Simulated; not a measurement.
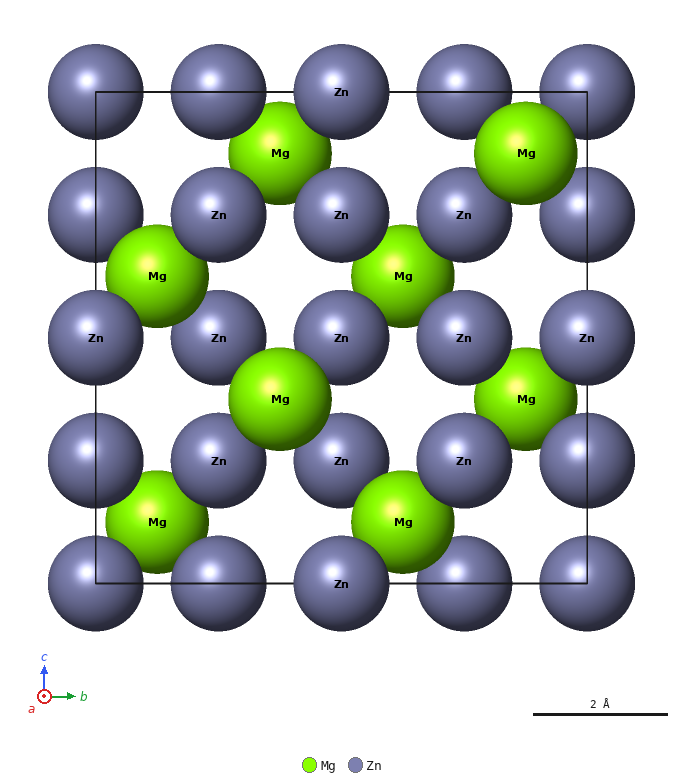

The structure as given in the input (spheres-only view of the cell 4 times as large as that of the calculation, set on its symmetry axes, along the a axis). An atom can appear more than once, as a periodic image.

**Geometry relaxation, with input and output: MgZn$_{2}$ (part 1 of 2)**

MgZn$_{2}$ (Fd-3m, 6 atoms in the cell), computed with DFT, LDA, plane waves, PAW, no spin polarisation.

The structure was built on a prototype by a generator; it need not be a known phase.

Input file
```yaml
crystal:
  lattice:
    - [0.0, 3.6721285358, 3.6721285358]
    - [3.6721285358, 0.0, 3.6721285358]
    - [3.6721285358, 3.6721285358, 0.0]
  atoms:
    - { symbol: Mg, position: [0.125, 0.125, 0.125] }
    - { symbol: Mg, position: [-0.125, -0.125, -0.125] }
    - { symbol: Zn, position: [0.5, 0.5, 0.5] }
    - { symbol: Zn, position: [0.5, 0.5, 0.0] }
    - { symbol: Zn, position: [0.5, 0.0, 0.5] }
    - { symbol: Zn, position: [0.0, 0.5, 0.5] }
kpoints:
  mp_grid: { grid: [3, 3, 3] }
scf:
  occupations: { method: fermi_dirac, width: 0.005 }
hamiltonian:
  xc: lda
  pseudopotentials: { kind: paw }
output:
  forces: true
  stress: true
  write_density: true
  write_potential: true
  elf: true
  volumetric_format: npy
relax:
  f_tol: 0.005
  max_steps: 50
  cell: {}
```

Command:
```bash
dft run input.yaml --threads 2 --pin off --max-ram 5120MiB --backend cpu --events-out ev --progress --plain --runs-dir out
```

Log
```
The last accepted step is kept in [file] (removed where the run ends without a failure and the disk answers)
Engine: dft, x86_64-unknown-linux-gnu
Pseudopotentials: kind: paw
Pseudopotential: Mg, paw, valence charge 10, recommended cutoff 420 eV (normal), Mg.paw
Pseudopotential: Zn, paw, valence charge 12, recommended cutoff 420 eV (normal), Zn.paw
Functional definition: SPW92
  exchange = slater_x
  correlation = pw_c
Crystal: 6 atoms, lattice volume = 99.034 Å³
Basis set: ecut = 420 eV, 1917 PW (Γ)
Bands: 41, of which v1, the nominal top of the filled ones, is band 34 counted from 1 (33 counted from 0)
Symmetry: 48 space group operations
Space group: Fd-3m (ITA 227), of the structure as read, at distance tolerance 4.6e-5 Å
k-points: 4 of 27
Non-local potential: Mg, projectors of the file, l = 0: 3, l = 1: 2, l = 2: 1
Non-local potential: Zn, projectors of the file, l = 0: 2, l = 1: 2, l = 2: 3, l = 3: 1
PAW form: soft (Blöchl's): semilocal exchange-correlation on the pseudo side does not see the compensation charge
PAW frozen core: Mg, regenerated for the run's functional, and the local potential with it (the file was generated under x = pbe(κ = 0.804, μ = 0.2195149727645171), c = pbe(β = 0.06672455060314922))
PAW frozen core: Zn, regenerated for the run's functional, and the local potential with it (the file was generated under x = pbe(κ = 0.804, μ = 0.2195149727645171), c = pbe(β = 0.06672455060314922))
PAW one-centre angular grid: Mg, 110 points (default); XC on 64 Gauss nodes
PAW one-centre angular grid: Zn, 590 points (default); XC on 64 Gauss nodes
Initial density: superposition of atomic densities (neutral atoms: chi_scale 0, normalization atom), corrected by the library's trained network
Initial wavefunctions: pseudopotential atomic-orbital guess
Functional: x = slater, c = lda
SCF iter   1: F=—  HF=-16789.515784 eV  |F-HF|=—  |Δ(HF+E_count)|=         —  Δρ=7.18e-3  dr2=6.62e-2  ethr=1.77e-3  ⟨swp⟩=8.8  Hψ=765  notcnv=0
preconditioner: auto → Resta (q_TF=auto, 2.563 Å⁻¹)  ε∞=7.8  [insulator: Δε(μ)=1.065 eV  Ē_g=10.356 eV  σ=0.005 eV  W_gap=0.83  n_scr=26 (ndim 8)  ℏωp=26.9 eV  f_vac=0.000  D(μ)=24.69/eV (n_scr^D=530)  ε∞_Penn≈7.8]
SCF iter   2: F=—  HF=-16789.493048 eV  |F-HF|=—  |Δ(HF+E_count)|=   2.27e-2  Δρ=3.67e-3  dr2=2.31e-2  ethr=9.74e-5  ⟨swp⟩=2.0  Hψ=312  notcnv=0  defer=6
SCF iter   3: F=—  HF=-16789.485190 eV  |F-HF|=—  |Δ(HF+E_count)|=   7.86e-3  Δρ=8.60e-4  dr2=1.17e-3  ethr=3.39e-5  ⟨swp⟩=2.2  Hψ=217  notcnv=0  defer=6
SCF iter   4: F=—  HF=-16789.484892 eV  |F-HF|=—  |Δ(HF+E_count)|=   2.98e-4  Δρ=1.89e-4  dr2=1.58e-5  ethr=1.72e-6  ⟨swp⟩=2.8  Hψ=293  notcnv=0  defer=6
SCF iter   5: F=—  HF=-16789.484876 eV  |F-HF|=—  |Δ(HF+E_count)|=   1.65e-5  Δρ=1.84e-4  dr2=2.19e-5  ethr=2.32e-8  ⟨swp⟩=2.0  Hψ=284  notcnv=0  defer=6
SCF iter   6: F=—  HF=-16789.484870 eV  |F-HF|=—  |Δ(HF+E_count)|=   5.43e-6  Δρ=7.56e-5  dr2=3.79e-6  ethr=2.32e-8  ⟨swp⟩=2.0  Hψ=234  notcnv=0  defer=6
SCF iter   7: F=—  HF=-16789.484869 eV  |F-HF|=—  |Δ(HF+E_count)|=   1.70e-6  Δρ=1.41e-5  dr2=1.88e-7  ethr=5.58e-9  ⟨swp⟩=2.0  Hψ=257  notcnv=0  defer=6
SCF iter   8: F=-16789.484869 eV  HF=-16789.484869 eV  |F-HF|=1.10e-8  |Δ(HF+E_count)|=   9.41e-8  Δρ=3.18e-6  dr2=9.99e-9  ethr=1.47e-10  ⟨swp⟩=8.0  Hψ=1047  notcnv=0
SCF 1 converged in 8 iterations: F = -16789.484869 eV  dr2 = 9.99e-9
  greatest PAW one-centre occupation: 1.000 electrons in one spin orbital (limit 2), on the Mg atom at site 1 (counted from 0), in its partial waves of l = 0
relax step   1: F+E_penalty+E_count = -16789.48486862 eV  Δ(F+E_penalty+E_count) = +0.000e0 eV  max|allowed force component| = 3.084e-18 eV/Å  Δτ_max = 0.0000 Å  P = -5.302 GPa  Ω = 99.034 Å³  (8 SCF iters, dr2 threshold 1.00e-7 eV, accepted)
Crystal: 6 atoms, lattice volume = 93.228 Å³
Basis set: ecut = 420 eV, 1837 PW (Γ)
Initial density: handed on by an earlier stage of this run
Initial wavefunctions: those handed on with the density
iter 1 solved again at ethr=6.04e-5 eV; its pass at ethr=3.10e-3 eV (dr2=4.11e-2 eV) is discarded
SCF iter   1: F=—  HF=-16789.625568 eV  |F-HF|=—  |Δ(HF+E_count)|=         —  Δρ=7.63e-3  dr2=4.25e-2  ethr=6.04e-5  ⟨swp⟩=2.0  Hψ=763  notcnv=0
preconditioner: auto → Resta (q_TF=auto, 2.589 Å⁻¹)  ε∞=8.0  [insulator: Δε(μ)=0.917 eV  Ē_g=10.454 eV  σ=0.005 eV  W_gap=0.83  n_scr=26 (ndim 8)  ℏωp=27.7 eV  f_vac=0.000  D(μ)=24.69/eV (n_scr^D=530)  ε∞_Penn≈8.0]
SCF iter   2: F=—  HF=-16789.615048 eV  |F-HF|=—  |Δ(HF+E_count)|=   1.05e-2  Δρ=1.42e-3  dr2=1.38e-3  ethr=6.04e-5  ⟨swp⟩=2.8  Hψ=298  notcnv=0
SCF iter   3: F=—  HF=-16789.612349 eV  |F-HF|=—  |Δ(HF+E_count)|=   2.70e-3  Δρ=1.51e-3  dr2=2.49e-3  ethr=2.04e-6  ⟨swp⟩=2.8  Hψ=323  notcnv=0  defer=5
SCF iter   4: F=—  HF=-16789.611496 eV  |F-HF|=—  |Δ(HF+E_count)|=   8.53e-4  Δρ=3.86e-4  dr2=1.80e-4  ethr=2.04e-6  ⟨swp⟩=2.8  Hψ=286  notcnv=0  defer=5
SCF iter   5: F=—  HF=-16789.611512 eV  |F-HF|=—  |Δ(HF+E_count)|=   1.63e-5  Δρ=9.98e-5  dr2=1.09e-5  ethr=2.64e-7  ⟨swp⟩=2.0  Hψ=287  notcnv=0  defer=7
SCF iter   6: F=-16789.611509 eV  HF=-16789.611509 eV  |F-HF|=3.36e-7  |Δ(HF+E_count)|=   2.53e-6  Δρ=2.07e-5  dr2=5.11e-7  ethr=8.82e-10  ⟨swp⟩=7.2  Hψ=1262  notcnv=0
SCF 2 converged in 6 iterations: F = -16789.611509 eV  dr2 = 5.11e-7
  greatest PAW one-centre occupation: 1.000 electrons in one spin orbital (limit 2), on the Mg atom at site 1 (counted from 0), in its partial waves of l = 1
relax step   2: F+E_penalty+E_count = -16789.61150907 eV  Δ(F+E_penalty+E_count) = -1.266e-1 eV  max|allowed force component| = 1.022e-17 eV/Å  Δτ_max = 0.0000 Å  P = -1.336 GPa  Ω = 93.228 Å³  energy of the carried Pulay correction = +1.047e-3 eV  (6 SCF iters, dr2 threshold 6.00e-7 eV, accepted)
Crystal: 6 atoms, lattice volume = 91.424 Å³
Basis set: ecut = 420 eV, 1807 PW (Γ)
iter 1 solved again at ethr=7.40e-6 eV; its pass at ethr=3.10e-3 eV (dr2=5.03e-3 eV) is discarded
SCF iter   1: F=—  HF=-16789.619867 eV  |F-HF|=—  |Δ(HF+E_count)|=         —  Δρ=2.63e-3  dr2=5.02e-3  ethr=7.40e-6  ⟨swp⟩=3.0  Hψ=780  notcnv=0
preconditioner: auto → Resta (q_TF=auto, 2.597 Å⁻¹)  ε∞=7.9  [insulator: Δε(μ)=0.899 eV  Ē_g=10.651 eV  σ=0.005 eV  W_gap=0.83  n_scr=26 (ndim 8)  ℏωp=28.0 eV  f_vac=0.000  D(μ)=24.69/eV (n_scr^D=530)  ε∞_Penn≈7.9]
SCF iter   2: F=—  HF=-16789.618609 eV  |F-HF|=—  |Δ(HF+E_count)|=   1.26e-3  Δρ=4.88e-4  dr2=1.78e-4  ethr=7.38e-6  ⟨swp⟩=2.8  Hψ=298  notcnv=0
SCF iter   3: F=—  HF=-16789.618281 eV  |F-HF|=—  |Δ(HF+E_count)|=   3.29e-4  Δρ=5.26e-4  dr2=3.00e-4  ethr=2.62e-7  ⟨swp⟩=2.0  Hψ=296  notcnv=0
SCF iter   4: F=—  HF=-16789.618173 eV  |F-HF|=—  |Δ(HF+E_count)|=   1.08e-4  Δρ=1.27e-4  dr2=1.11e-5  ethr=2.62e-7  ⟨swp⟩=2.0  Hψ=294  notcnv=0
SCF iter   5: F=-16789.618180 eV  HF=-16789.618181 eV  |F-HF|=4.84e-7  |Δ(HF+E_count)|=   8.02e-6  Δρ=2.39e-5  dr2=5.65e-7  ethr=8.82e-10  ⟨swp⟩=7.2  Hψ=1276  notcnv=0
SCF 3 converged in 5 iterations: F = -16789.618180 eV  dr2 = 5.65e-7
relax step   3: F+E_penalty+E_count = -16789.61818030 eV  Δ(F+E_penalty+E_count) = -6.671e-3 eV  max|allowed force component| = 1.369e-17 eV/Å  Δτ_max = 0.0000 Å  P = +0.238 GPa  Ω = 91.424 Å³  energy of the carried Pulay correction = +1.386e-3 eV  (5 SCF iters, dr2 threshold 6.00e-7 eV, accepted)
Crystal: 6 atoms, lattice volume = 91.682 Å³
iter 1 solved again at ethr=1.82e-7 eV; its pass at ethr=3.10e-3 eV (dr2=1.24e-4 eV) is discarded
SCF iter   1: F=—  HF=-16789.618358 eV  |F-HF|=—  |Δ(HF+E_count)|=         —  Δρ=3.73e-4  dr2=9.40e-5  ethr=1.82e-7  ⟨swp⟩=3.0  Hψ=738  notcnv=0
preconditioner: auto → Resta (q_TF=auto, 2.596 Å⁻¹)  ε∞=7.8  [insulator: Δε(μ)=0.912 eV  Ē_g=10.687 eV  σ=0.005 eV  W_gap=0.83  n_scr=26 (ndim 8)  ℏωp=28.0 eV  f_vac=0.000  D(μ)=24.69/eV (n_scr^D=530)  ε∞_Penn≈7.8]
SCF iter   2: F=—  HF=-16789.618334 eV  |F-HF|=—  |Δ(HF+E_count)|=   2.36e-5  Δρ=5.59e-5  dr2=2.54e-6  ethr=1.38e-7  ⟨swp⟩=2.0  Hψ=295  notcnv=0
SCF iter   3: F=—  HF=-16789.618328 eV  |F-HF|=—  |Δ(HF+E_count)|=   6.02e-6  Δρ=7.55e-5  dr2=5.51e-6  ethr=2.08e-10  ⟨swp⟩=9.2  Hψ=1422  notcnv=0
SCF iter   4: F=—  HF=-16789.618326 eV  |F-HF|=—  |Δ(HF+E_count)|=   2.14e-6  Δρ=1.59e-5  dr2=1.29e-7  ethr=2.08e-10  ⟨swp⟩=6.8  Hψ=1150  notcnv=0
SCF iter   5: F=-16789.618326 eV  HF=-16789.618326 eV  |F-HF|=3.94e-9  |Δ(HF+E_count)|=   1.74e-7  Δρ=3.39e-6  dr2=5.30e-9  ethr=1.89e-10  ⟨swp⟩=8.0  Hψ=1078  notcnv=0
SCF 4 converged in 5 iterations: F = -16789.618326 eV  dr2 = 5.30e-9
relax step   4: F+E_penalty+E_count = -16789.61832630 eV  Δ(F+E_penalty+E_count) = -1.460e-4 eV  max|allowed force component| = 1.446e-17 eV/Å  Δτ_max = 0.0000 Å  P = +0.004 GPa  Ω = 91.682 Å³  energy of the carried Pulay correction = +1.337e-3 eV  (5 SCF iters, dr2 threshold 1.41e-7 eV, accepted)
Initial wavefunctions: pseudopotential atomic-orbital guess (no wavefunctions were taken with the density)
iter 1 solved again at ethr=2.89e-9 eV; its pass at ethr=3.10e-3 eV (dr2=1.97e-6 eV) is discarded
SCF iter   1: F=—  HF=-16789.617002 eV  |F-HF|=—  |Δ(HF+E_count)|=         —  Δρ=6.07e-5  dr2=8.22e-7  ethr=2.89e-9  ⟨swp⟩=3.5  Hψ=1301  notcnv=0
preconditioner: auto → Resta (q_TF=auto, 2.596 Å⁻¹)  ε∞=7.9  [insulator: Δε(μ)=0.911 eV  Ē_g=10.682 eV  σ=0.005 eV  W_gap=0.83  n_scr=26 (ndim 8)  ℏωp=28.0 eV  f_vac=0.000  D(μ)=24.69/eV (n_scr^D=530)  ε∞_Penn≈7.9]
SCF iter   2: F=—  HF=-16789.617001 eV  |F-HF|=—  |Δ(HF+E_count)|=   2.96e-7  Δρ=9.16e-5  dr2=3.75e-6  ethr=1.21e-9  ⟨swp⟩=2.0  Hψ=271  notcnv=0
SCF iter   3: F=—  HF=-16789.617001 eV  |F-HF|=—  |Δ(HF+E_count)|=   2.97e-7  Δρ=1.37e-5  dr2=4.54e-8  ethr=1.21e-9  ⟨swp⟩=2.0  Hψ=271  notcnv=0
SCF iter   4: F=—  HF=-16789.617001 eV  |F-HF|=—  |Δ(HF+E_count)|=   3.53e-7  Δρ=3.48e-6  dr2=2.90e-9  ethr=6.68e-11  ⟨swp⟩=2.0  Hψ=271  notcnv=0
SCF iter   5: F=—  HF=-16789.617001 eV  |F-HF|=—  |Δ(HF+E_count)|=   2.67e-8  Δρ=7.69e-7  dr2=1.04e-10  ethr=4.27e-12  ⟨swp⟩=2.2  Hψ=272  notcnv=0
SCF iter   6: F=-16789.617001 eV  HF=-16789.617001 eV  |F-HF|=1.09e-11  |Δ(HF+E_count)|=  2.22e-10  Δρ=2.05e-7  dr2=8.50e-12  ethr=1.00e-12  ⟨swp⟩=6.2  Hψ=826  notcnv=0
SCF 5 converged in 6 iterations: F = -16789.617001 eV  dr2 = 8.50e-12
relax step   5: F+E_penalty+E_count = -16789.61700076 eV  Δ(F+E_penalty+E_count) = +1.326e-3 eV  max|allowed force component| = 1.195e-17 eV/Å  Δτ_max = 0.0000 Å  P = +0.006 GPa  Ω = 91.682 Å³  stress off target by 6.22e-3 GPa  SCF on the basis re-selected at this cell (its energy is not comparable with the rows above)  (6 SCF iters)
```

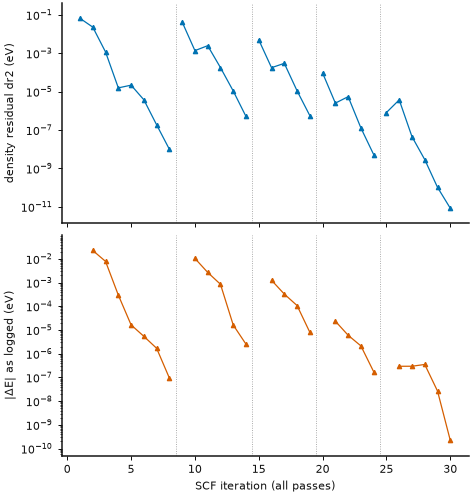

Convergence of the self-consistent field: density residual dr2 and size of the energy change against the SCF iteration. The dotted lines part the SCF passes of the relaxation: geometry steps, rejected trials and re-solves on a re-selected basis. The 5 passes take 5 to 8 iterations each, 30 in all.

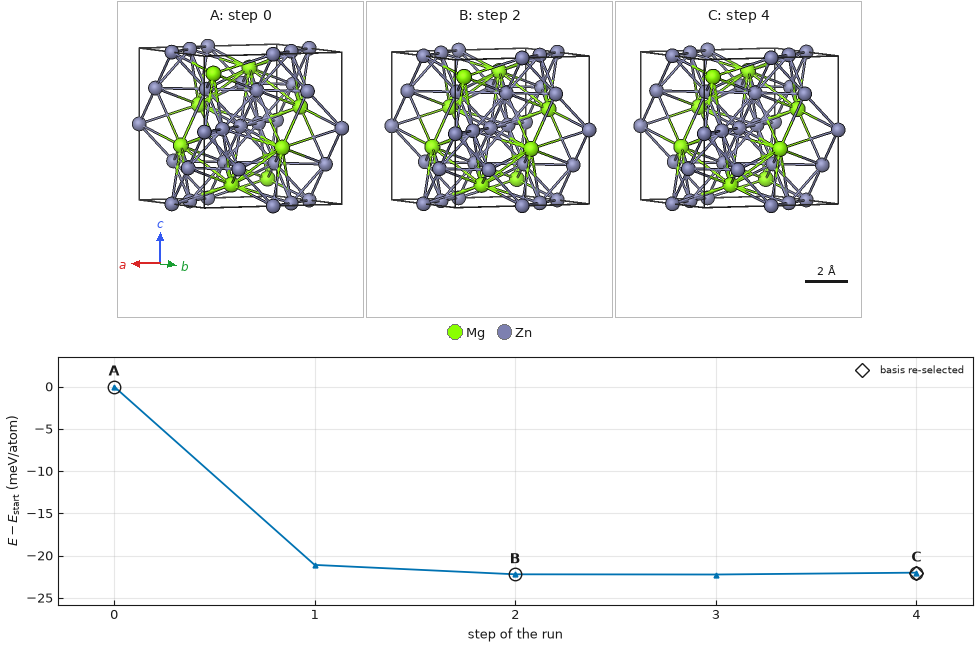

Frames of the relaxation (ball-and-stick view of the cell 4 times as large as that of the calculation, set on its symmetry axes, seen at an oblique angle) above the curves, on which the letters mark them (the first geometry is step 0 here and step 1 in the log).

Time and hardware: the run behind this (6 atoms in its input) needed 3.3 s of wall time on 2 threads of Intel Xeon Platinum 8488C (Sapphire Rapids), with a peak memory of 0.41 GiB. The host was shared, so the time is rough. The program was a development build.
